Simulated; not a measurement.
# Hf: from a guess to a relaxed structure, part 3 of 3

The task: take a trial cell of Hf to zero force and stress.

DFT PBE, scalar-relativistic, plane waves, PAW.

## (4) Full relaxation

The end of the coarse run is the new start.

Input file input.yaml:

```yaml
crystal:
  lattice:
    - [4.0120088111, 0.0, 0.0]
    - [0.0, 4.0120088111, 0.0]
    - [0.0, 0.0, 26.55003968]
  atoms:
    - { symbol: Hf, position: [0.0, 0.5, 0.3368791497] }
    - { symbol: Hf, position: [0.5, 0.0, 0.3368791497] }
    - { symbol: Hf, position: [0.0, 0.0, 0.2560900254] }
  periodic: [true, true, false]
basis:
  ecutwfc: 420
kpoints:
  mp_grid: { grid: [12, 12, 1] }
hamiltonian:
  xc: pbe
scf:
  occupations: { method: gaussian, width: 0.1 }
output:
  forces: true
  stress: true
  eigenvalues: true
  write_density: true
  write_potential: true
  elf: true
  volumetric_format: npy
relax:
  adjacent_minimum: "off"
  f_tol: 0.01
  max_steps: 80
  cell: { stress_2d_tol: 0.02 }
```

Run with:

```bash
dft run input.yaml --threads 1 --pin off --max-ram 2560MiB --backend cpu --events-out ev --progress --plain --runs-dir out
```

Log:

```text
Warning: crystal.periodic: the lattice vector that does not repeat stood 0.000° off the slab's normal, 26.550 Å along it as the deck builds it. The run solves the slab on a vector along the normal, 28.090 Å long, with every atom where it was (on the deck's vector they left 24.41 Å outside them, and the widest stretch free of ions among them is 2.14 Å). A fractional position that the run reports is one of the run's cell, which starts as this one, and not of the deck's: it goes into a deck with that cell's vectors. The slab on that cell runs as it stands in a deck that lists each atom with its symbol and moment, types crystal.periodic and leaves out crystal.checkpoint, crystal.saddle_side, crystal.structure_sha256, crystal.space_group, crystal.setting, crystal.reduce_to_primitive, crystal.supercell, crystal.defects and each atom's wyckoff. Where those keys changed the vectors of the plane, lay the indices of each lattice_plane and lattice_line anew on these rows. Along the normal they count this vector already. An outside_sphere can name other atoms there (type this run's as sites). In the order of the run's atom list the slab is: crystal.lattice: [[4.0120088111, 0.0, 0.0], [0.0, 4.0120088111, 0.0], [0.0, 0.0, 28.089908911754907]]; position: [0.0, 0.5, 0.31841166947169275]; position: [0.5, 0.0, 0.31841166947169275]; position: [0.0, 0.0, 0.2420513486669555];
Warning: RAYON_NUM_THREADS=1 ignored (pool sized by the plan → 1); use --threads N
crystal.periodic: the lattice vector that does not repeat stood 0.000° off the slab's normal, 26.550 Å along it as the deck builds it. The run solves the slab on a vector along the normal, 28.090 Å long, with every atom where it was (on the deck's vector they left 24.41 Å outside them, and the widest stretch free of ions among them is 2.14 Å). A fractional position that the run reports is one of the run's cell, which starts as this one, and not of the deck's: it goes into a deck with that cell's vectors. The slab on that cell runs as it stands in a deck that lists each atom with its symbol and moment, types crystal.periodic and leaves out crystal.checkpoint, crystal.saddle_side, crystal.structure_sha256, crystal.space_group, crystal.setting, crystal.reduce_to_primitive, crystal.supercell, crystal.defects and each atom's wyckoff. Where those keys changed the vectors of the plane, lay the indices of each lattice_plane and lattice_line anew on these rows. Along the normal they count this vector already. An outside_sphere can name other atoms there (type this run's as sites). In the order of the run's atom list the slab is: crystal.lattice: [[4.0120088111, 0.0, 0.0], [0.0, 4.0120088111, 0.0], [0.0, 0.0, 28.089908911754907]]; position: [0.0, 0.5, 0.31841166947169275]; position: [0.5, 0.0, 0.31841166947169275]; position: [0.0, 0.0, 0.2420513486669555];
Engine: dft, x86_64-unknown-linux-gnu
Pseudopotentials: kind: paw
Pseudopotential: Hf, paw, valence charge 26, recommended cutoff 420 eV (normal), Hf.paw
Functional definition: PBE
  parameter kappa = 0.804
  parameter beta = 0.06672455060314922
  exchange = pbe_x(kappa = kappa, mu = beta*pi^2/3)
  correlation = pbe_c(beta = beta)
Crystal: 3 atoms, lattice volume = 452.141 Å³
Basis set: ecut = 420 eV, 8813 PW (Γ), exchange–correlation on 54×54×384 points (8 copies of the dense FFT grid, shifted against one another)
Bands: 47, of which v1, the nominal top of the filled ones, is band 39 counted from 1 (38 counted from 0)
Symmetry: 8 space group operations
Space group: P4mm (ITA 99), of the structure as read, at distance tolerance 7.7e-5 Å
k-points: 28 of 144
Non-local potential: Hf, projectors of the file, l = 0: 3, l = 1: 2, l = 2: 2, l = 3: 3
PAW form: soft (Blöchl's): semilocal exchange-correlation on the pseudo side does not see the compensation charge
PAW one-centre angular grid: Hf, 590 points (default); XC on 64 Gauss nodes
Initial density: superposition of atomic densities (neutral atoms: chi_scale 0, normalization atom), corrected by the library's trained network
Initial wavefunctions: pseudopotential atomic-orbital guess
Functional: x = pbe(κ = 0.804, μ = 0.2195149727645171), c = pbe(β = 0.06672455060314922)
SCF iter   1: F=—  HF=-47158.894081 eV  |F-HF|=—  |Δ(HF+E_count)|=         —  Δρ=4.76e-3  dr2=9.07e-1  ethr=1.77e-3  ⟨swp⟩=10.6  Hψ=6979  notcnv=0  defer=1
preconditioner: auto → LDOS  [metal: Δε(μ)=0.008 eV  Ē_g=11.291 eV  σ=0.100 eV  W_gap=0.05  n_scr=62 (ndim 8)  ℏωp=12.8 eV  f_vac=0.764  D(μ)=8.40/eV (n_scr^D=52)  β→1.0]
SCF iter   2: F=—  HF=-47158.861930 eV  |F-HF|=—  |Δ(HF+E_count)|=   3.22e-2  Δρ=2.15e-3  dr2=1.80e-1  ethr=1.16e-3  ⟨swp⟩=3.0  Hψ=1827  notcnv=0  defer=56
SCF iter   3: F=—  HF=-47158.855585 eV  |F-HF|=—  |Δ(HF+E_count)|=   6.35e-3  Δρ=8.54e-4  dr2=2.64e-2  ethr=2.30e-4  ⟨swp⟩=3.0  Hψ=1797  notcnv=0  defer=56
SCF iter   4: F=—  HF=-47158.856244 eV  |F-HF|=—  |Δ(HF+E_count)|=   6.59e-4  Δρ=4.53e-4  dr2=7.03e-3  ethr=3.38e-5  ⟨swp⟩=2.5  Hψ=2018  notcnv=0  defer=56
SCF iter   5: F=—  HF=-47158.856107 eV  |F-HF|=—  |Δ(HF+E_count)|=   1.38e-4  Δρ=1.48e-4  dr2=1.63e-4  ethr=9.01e-6  ⟨swp⟩=3.0  Hψ=2227  notcnv=0  defer=56
SCF iter   6: F=—  HF=-47158.856110 eV  |F-HF|=—  |Δ(HF+E_count)|=   3.41e-6  Δρ=7.41e-5  dr2=3.49e-5  ethr=2.08e-7  ⟨swp⟩=3.5  Hψ=3209  notcnv=0  defer=56
SCF iter   7: F=—  HF=-47158.856387 eV  |F-HF|=—  |Δ(HF+E_count)|=   2.77e-4  Δρ=2.26e-5  dr2=4.02e-6  ethr=4.47e-8  ⟨swp⟩=3.0  Hψ=3132  notcnv=0  defer=56
SCF iter   8: F=—  HF=-47158.856390 eV  |F-HF|=—  |Δ(HF+E_count)|=   3.86e-6  Δρ=8.83e-6  dr2=5.84e-7  ethr=5.15e-9  ⟨swp⟩=3.1  Hψ=2616  notcnv=0  defer=56
SCF iter   9: F=—  HF=-47158.856391 eV  |F-HF|=—  |Δ(HF+E_count)|=   3.02e-7  Δρ=4.18e-6  dr2=1.75e-7  ethr=1.28e-10  ⟨swp⟩=28.6  Hψ=16347  notcnv=0
SCF iter  10: F=-47158.856391 eV  HF=-47158.856391 eV  |F-HF|=1.86e-8  |Δ(HF+E_count)|=   1.66e-7  Δρ=1.63e-6  dr2=3.66e-8  ethr=1.28e-10  ⟨swp⟩=14.9  Hψ=12796  notcnv=0
SCF 1 converged in 10 iterations: F = -47158.856391 eV  dr2 = 3.66e-8
relax step   1: F+E_penalty+E_count = -47158.85639085 eV  Δ(F+E_penalty+E_count) = +0.000e0 eV  max|allowed force component| = 1.604e-1 eV/Å  Δτ_max = 0.0000 Å  P = +0.025 N/m  Ω = 452.141 Å³  fix = [c, alpha, beta]  reactions: c +0.000 N/m  (10 SCF iters, dr2 threshold 1.00e-7 eV, accepted)
[... 16 lines left out ...]
relax step   2: F+E_penalty+E_count = -47158.85510879 eV  Δ(F+E_penalty+E_count) = +1.282e-3 eV  max|allowed force component| = 2.489e-1 eV/Å  Δτ_max = 0.0266 Å  P = +0.215 N/m  Ω = 453.743 Å³  energy of the carried Pulay correction = -5.649e-5 eV  fix = [c, alpha, beta]  (9 SCF iters, dr2 threshold 3.00e-7 eV, rejected (line search))
[... 19 lines left out ...]
relax step   3: F+E_penalty+E_count = -47158.85784267 eV  Δ(F+E_penalty+E_count) = -1.452e-3 eV  max|allowed force component| = 5.206e-4 eV/Å  Δτ_max = 0.0115 Å  P = +0.041 N/m  Ω = 453.517 Å³  energy of the carried Pulay correction = -4.854e-5 eV  fix = [c, alpha, beta]  reactions: c +0.000 N/m  (15 SCF iters, accepted)
[... 12 lines left out ...]
relax step   4: F+E_penalty+E_count = -47158.85784894 eV  Δ(F+E_penalty+E_count) = -6.269e-6 eV  max|allowed force component| = 3.335e-4 eV/Å  Δτ_max = 0.0006 Å  P = +0.001 N/m  Ω = 454.042 Å³  energy of the carried Pulay correction = -6.702e-5 eV  fix = [c, alpha, beta]  reactions: c +0.000 N/m  (8 SCF iters, dr2 threshold 2.87e-9 eV, accepted)
[... 13 lines left out ...]
relax step   5: F+E_penalty+E_count = -47158.85791534 eV  Δ(F+E_penalty+E_count) = -6.640e-5 eV  max|allowed force component| = 3.522e-4 eV/Å  Δτ_max = 0.0000 Å  P = +0.001 N/m  Ω = 454.042 Å³  fix = [c, alpha, beta]  reactions: c +0.000 N/m  stress off target by 5.96e-4 N/m on what of the cell is left free  SCF on the basis re-selected at this cell (its energy is not comparable with the rows above)  (8 SCF iters)
basis re-selected at this cell: Δ(F+E_penalty+E_count) = -6.640e-5 eV, ΔP = -0.000 N/m vs the last step (what re-selecting the basis moved, of the pressure what is left beyond the Pulay correction that the steps carried, after the strain that the cell walked since its last selection, with what the two solves' SCF thresholds leave and, on support functions, any second-order correction that the steps lacked; it is no measure of the basis error at this ecutwfc). This SCF's stress stands 5.96e-4 N/m from its target on what of the cell is left free (relax.cell.stress_2d_tol is 2.00e-2 N/m) and its largest allowed force component is 3.52e-4 eV/Å (relax.f_tol is 1.00e-2 eV/Å): within both
SCF converged after 8 iterations
Free energy (F): -47158.857915 eV
Harris-Foulkes:  -47158.857915 eV  (|F-HF|=1.24e-10)
Internal energy: -47158.812547 eV  (E = F + TS)
E sigma→0 (E₀):  -47158.835231 eV
Entropy (-TS):   -0.045369 eV (-15.123 meV/atom)
Fermi energy:    -3.450956 eV
--- Per-component energies (eV) ---
  E_band       = -1702.874182
  E_kinetic    = 1278.383341
  E_local      = -213910.239892  (includes V_loc(G=0)·N_el)
  E_nonlocal   = -3732.560619
  E_hartree    = 105598.062980
  E_xc         = -898.873952
  E_vxc        = -796.382888  (∫ρ·V_xc dr)
  E_paw        = -20784.721038  (= ΣΔE_a)
  E_vpaw       = 4261.800024  (= ΣTr[D̂ρ^β])
  E_aug_tail   = -0.000004  (compensation charges beyond the density's cutoff)
  E_ewald      = 85291.136635
  E_smearing   = -0.045369  (= −TS)
  E_closure    = 0.000000  (closes the sum)
  Σ components = -47158.857915   (vs F -47158.857915, Δ=0.00e0)
--- Forces (eV/Å), atoms counted from 1 ---
  atom   1  Hf     0.00000000    -0.00000000    -0.00017658
  atom   2  Hf    -0.00000000     0.00000000    -0.00017658
  atom   3  Hf    -0.00000000    -0.00000000     0.00035172
  max |Σ_I F_I| component: 1.44e-6 eV/Å
--- 2D stress c σ (N/m, compression-positive) ---
        0.000596       0.000000       0.000000
        0.000000       0.000596       0.000000
        0.000000       0.000000       0.000000
  P = ½ c Tr σ = 0.0006 N/m
--- Band table (eV; the first three rows and the last of 28) ---
  k-point 0: bands = ["-65.7479", "-65.0748", "-64.9193", "-34.5598", "-34.4589", "-34.4589", "-34.1016", "-34.1016", "-33.7700", "-33.6298", "-33.1987", "-33.1987", "-15.7446", "-15.7418", "-15.7418", "-15.7382", "-15.7262", "-15.7178", "-15.7178", "-15.0545", "-15.0443", "-15.0443", "-15.0268", "-15.0018", "-15.0004", "-15.0004", "-14.9988", "-14.9548", "-14.9548", "-14.9510", "-14.9410", "-14.9410", "-14.9341", "-9.0453", "-6.4395", "-6.1726", "-4.8152", "-4.0114", "-3.9877", "-3.9877", "-3.6773", "-2.8411", "-0.7077", "-0.6860", "-0.6860", "-0.5592", "-0.2457"]
[... 3 lines left out ...]
  ° read free of the cell's end (the report's vacuum.weakly_bound_levels)
--- Relaxed structure (4 steps of the walk, 3 accepted, 1 SCFs on fresh bases) ---
  F+E_penalty+E_count = -47158.85791534 eV   max|allowed force component| = 3.522e-4 eV/Å   (the final SCF, on the basis selected at the relaxed cell)
  cell:  # Å, volume = 454.0417 Å³
    - [4.020431832795177, 0.0, -2.0725647614554806e-128]
    - [0.0, 4.020431832795177, 0.0]
    - [-1.4510973954475292e-127, 0.0, 28.089908911754907]
  atoms:
    - { symbol: Hf, position: [1.1200963777722722e-34, 0.49999999999999994, 0.3181956259991483] }
    - { symbol: Hf, position: [0.49999999999999994, 0.0, 0.3181956259991483] }
    - { symbol: Hf, position: [-3.200275365063635e-35, 0.0, 0.2424834356120443] }
```

It took 7.2 min on 1 thread of Intel Xeon at 2.70GHz, shared host; peak memory 0.81 GiB.

The steps of the relaxation:

```csv
step,energy from step 1 (eV/cell),largest force component (eV/Å),area (Å²)
1,0.0000,0.1604,16.096
2,0.0013,0.2489,16.153
3,-0.0015,0.0005,16.145
4,-0.0015,0.0003,16.164
5,-0.0015,0.0004,16.164
```

Step 1 is the start. The plane-wave basis is chosen anew at step 5, where the geometry repeats and the energy can jump. Not accepted: step 2. The program itself set the box along c to 28.1 Å, to cut off the images.

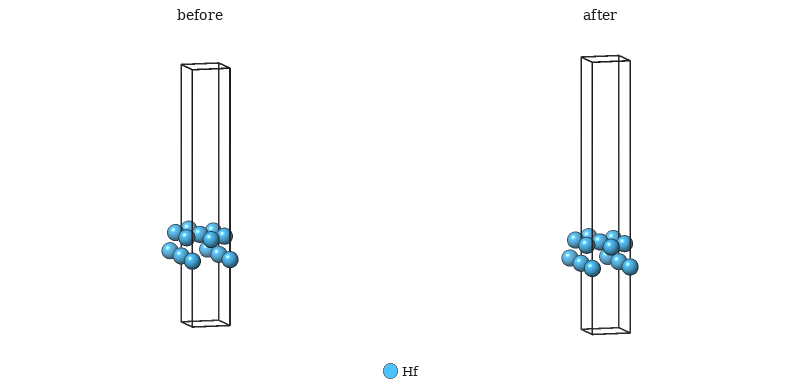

The sheet before (left) and after (right) the relaxation, at one scale.

```csv
,before,after
a (Å),4.012,4.020
b (Å),4.012,4.020
γ (°),90.0,90.0
area (Å²/atom),5.37,5.39
thickness between outermost nuclei (Å),2.14,2.13
shortest distance (Å),2.837,2.843
layer group,p4mm (No. 55),p4mm (No. 55)
```

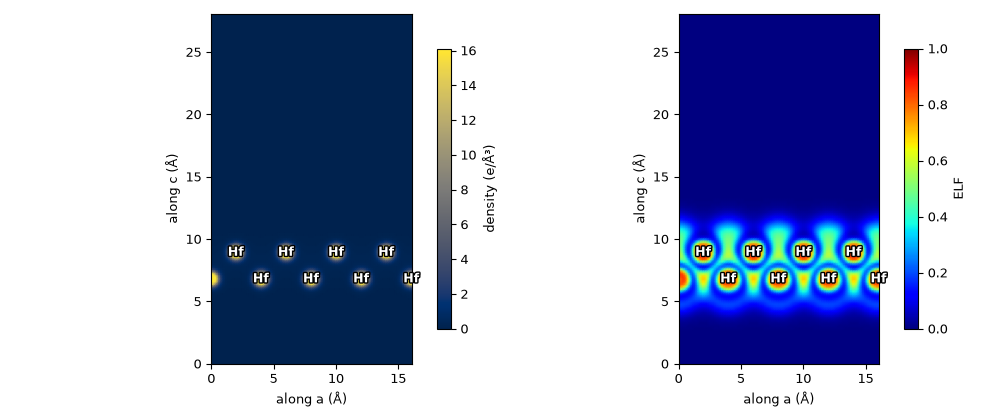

Density (left) and ELF (right) in a lattice plane of the grid's cell (edges 4.02 and 28.09 Å, at 0.000 of the third edge), which holds Hf. Only atoms in the plane are labelled; the density scale stops at 16.11 e/Å³. Both are smooth fields of the valence electrons: close to the nuclei they are not physical.

Maxima of ELF outside the ion cores: 0.75 between the atoms, 2.0 Å from Hf.

## (5) Variant: hubbard.sites [{species: Hf, l: d, u_eff: 1.0}], hubbard.double_counting fll, chi_scale 0.0, dr2_threshold 1.0e-11

Input file input.yaml:

```yaml
crystal:
  lattice:
    - [4.0204318328, 0.0, 0.0]
    - [0.0, 4.0204318328, 0.0]
    - [0.0, 0.0, 28.0899089118]
  atoms:
    - { symbol: Hf, position: [0.0, 0.5, 0.318195626] }
    - { symbol: Hf, position: [0.5, 0.0, 0.318195626] }
    - { symbol: Hf, position: [0.0, 0.0, 0.2424834356] }
  periodic: [true, true, false]
basis:
  ecutwfc: 420
kpoints:
  mp_grid: { grid: [12, 12, 1] }
hamiltonian:
  xc: pbe
  hubbard: { sites: [{ species: Hf, l: d, u_eff: 1.0 }], double_counting: fll }
scf:
  occupations: { method: gaussian, width: 0.1 }
  initial_density: { chi_scale: 0.0 }
  convergence: { dr2_threshold: 1.0e-11 }
output:
  forces: true
  eigenvalues: true
  stress: true
```

Run with:

```bash
dft run input.yaml --threads 1 --pin off --max-ram 2560MiB --backend cpu --events-out ev --progress --plain --runs-dir out
```

Log, shortened:

```text
Warning: RAYON_NUM_THREADS=1 ignored (pool sized by the plan → 1); use --threads N
Hf: projections on atomic orbitals take those of the free atom [Kr 4d10] 4f14 5s2 5p6 5d2 6s2, of charge +0.00 (hamiltonian.pseudopotentials.projection_atoms); the dataset's partial waves leave at most 4.9e-5 of an orbital's norm unspanned inside its sphere
[...]
Pseudopotentials: kind: paw
Pseudopotential: Hf, paw, valence charge 26, recommended cutoff 420 eV (normal), Hf.paw
[...]
  atom   2  Hf    -0.00000000     0.00000000     0.08781623
  atom   3  Hf    -0.00000000     0.00000000    -0.17563242
[...]
--- 2D stress c σ (N/m, compression-positive) ---
        0.582483       0.000000       0.000000
        0.000000       0.582483       0.000000
        0.000000       0.000000       0.000000
  P = ½ c Tr σ = 0.5825 N/m
--- Band table (eV; the first three rows and the last of 28) ---
[...]
  the weakly bound empty levels are not read free of the cell's end (hubbard_term)
Occupation matrices written to <dir>
```

Wall time 2.4 min (1 thread of Intel Xeon at 2.70GHz, shared host); peak memory 1 GiB.

```csv
run,ending,energy change,gap (eV),force (eV/Å),cycles,time
step 4,converged,0,0.00,0.00,-,7.2 min
variant,converged,+1.03 eV/atom (U changed: no physical gain or loss),0.00,0.18,23,2.4 min
```

Changing the Hubbard U, start and convergence setting moves the energy by +1.03 eV/atom, and the largest force goes from 0.00 to 0.18 eV/Å. The U term adds an energy of its own, so the shift says nothing about which run is better.

## (6) Relaxation repeated from the relaxed cell

Input file input.yaml:

```yaml
crystal:
  lattice:
    - [4.0204318328, 0.0, 0.0]
    - [0.0, 4.0204318328, 0.0]
    - [0.0, 0.0, 28.0899089118]
  atoms:
    - { symbol: Hf, position: [0.0, 0.5, 0.318195626] }
    - { symbol: Hf, position: [0.5, 0.0, 0.318195626] }
    - { symbol: Hf, position: [0.0, 0.0, 0.2424834356] }
  periodic: [true, true, false]
basis:
  ecutwfc: 420
kpoints:
  mp_grid: { grid: [12, 12, 1] }
hamiltonian:
  xc: pbe
scf:
  occupations: { method: gaussian, width: 0.1 }
output:
  forces: true
  stress: true
  eigenvalues: true
  write_density: true
  write_potential: true
  elf: true
  volumetric_format: npy
relax:
  adjacent_minimum: "off"
  f_tol: 0.01
  max_steps: 80
  cell: { stress_2d_tol: 0.02 }
```

Run with:

```bash
dft run input.yaml --threads 1 --pin off --max-ram 2560MiB --backend cpu --events-out ev --progress --plain --runs-dir out
```

Log, shortened:

```text
Warning: RAYON_NUM_THREADS=1 ignored (pool sized by the plan → 1); use --threads N
[...]
Pseudopotentials: kind: paw
Pseudopotential: Hf, paw, valence charge 26, recommended cutoff 420 eV (normal), Hf.paw
Functional definition: PBE
[...]
Crystal: 3 atoms, lattice volume = 454.042 Å³
Basis set: ecut = 420 eV, 8909 PW (Γ), exchange–correlation on 54×54×384 points (8 copies of the dense FFT grid, shifted against one another)
[...]
--- Relaxed structure (1 steps of the walk, 1 accepted, 1 SCFs on fresh bases) ---
  F+E_penalty+E_count = -47158.85791534 eV   max|allowed force component| = 3.522e-4 eV/Å   (the final SCF, on the basis selected at the relaxed cell)
  cell:  # Å, volume = 454.0417 Å³
    - [4.0204318328, 0.0, 0.0]
    - [0.0, 4.0204318328, 0.0]
    - [0.0, 0.0, 28.0899089118]
  atoms:
    - { symbol: Hf, position: [0.0, 0.5, 0.31819562599999995] }
    - { symbol: Hf, position: [0.5, 0.0, 0.31819562599999995] }
    - { symbol: Hf, position: [0.0, 0.0, 0.24248343559999996] }
```

Wall time 3.3 min (1 thread of Intel Xeon at 2.70GHz, shared host); peak memory 0.81 GiB.

Step by step:

```csv
step,energy from step 1 (eV/cell),largest force component (eV/Å),area (Å²)
1,0.0000,0.0004,16.164
2,0.0000,0.0004,16.164
```

Step 1 is the start. The plane-wave basis is chosen anew at step 2, where the geometry repeats and the energy can jump.

```csv
,before,after
a (Å),4.020,4.020
b (Å),4.020,4.020
γ (°),90.0,90.0
area (Å²/atom),5.39,5.39
thickness between outermost nuclei (Å),2.13,2.13
shortest distance (Å),2.843,2.843
layer group,p4mm (No. 55),p4mm (No. 55)
```

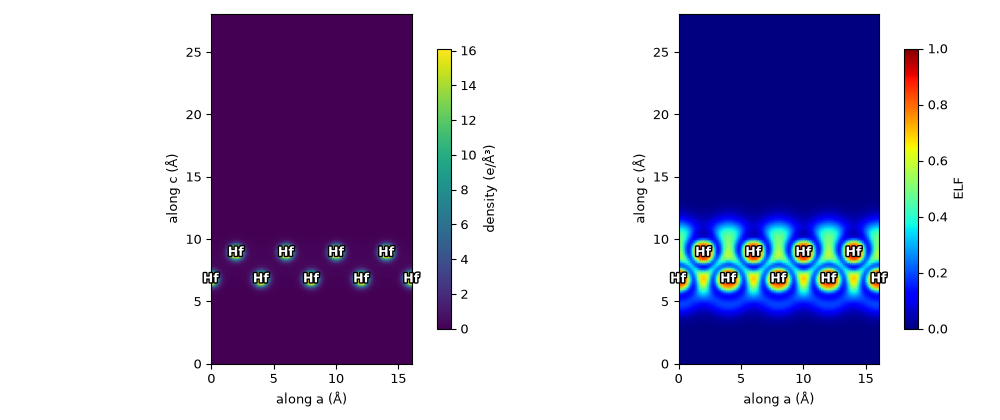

Density (left) and ELF (right) in a lattice plane of the grid's cell (edges 4.02 and 28.09 Å, at 0.000 of the third edge), which holds Hf. Only atoms in the plane are labelled; the density scale stops at 16.11 e/Å³. Both are smooth fields of the valence electrons: close to the nuclei they are not physical.

The highest ELF values outside the cores: 0.75 between the atoms, 2.0 Å from Hf.

## (7) Results

The summary covers parts 1 to 3. Changes of volume or cell count from the first structure of part 1.

```
                              quantity                                value
symmetry at the end (tolerance 0.05 Å)            layer group p4mm (No. 55)
                          relaxed cell  a = 4.020 Å, b = 4.020 Å, γ = 90.0°
                                  area                         5.39 Å²/atom
    thickness between outermost nuclei                               2.13 Å
        energy over the standard state                        +1.75 eV/atom
                       gap on the mesh                         none (metal)
```

The layer group p4mm (No. 55) is kept, and the area per atom shrinks by 9.1 % from the first guess. It lies above the element's standard state, so it is metastable at best. No finished test with a distortion of lower symmetry is shown, so the end may be a saddle point. Spin-orbit coupling is left out for Hf.
